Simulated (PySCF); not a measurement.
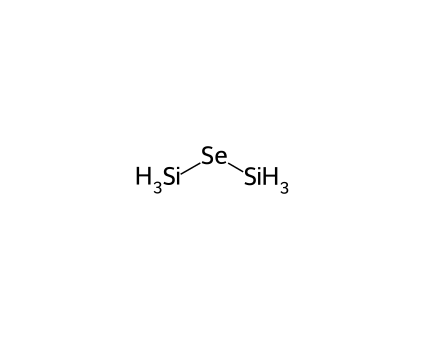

Figure made from data computed with PySCF.

A structural formula.

**Transcribe the drawing into SMILES.**

[SiH3][Se][SiH3]

**What is the molecular formula?**

H6SeSi2.

**An optimisation with GFN2-xTB gave a structure of which point group?**

C2v.

Time and hardware: the TDDFT B3LYP/def2-SVPD run behind this (9 atoms in its input) took 12 s (wall time) on one thread (processor not recorded).
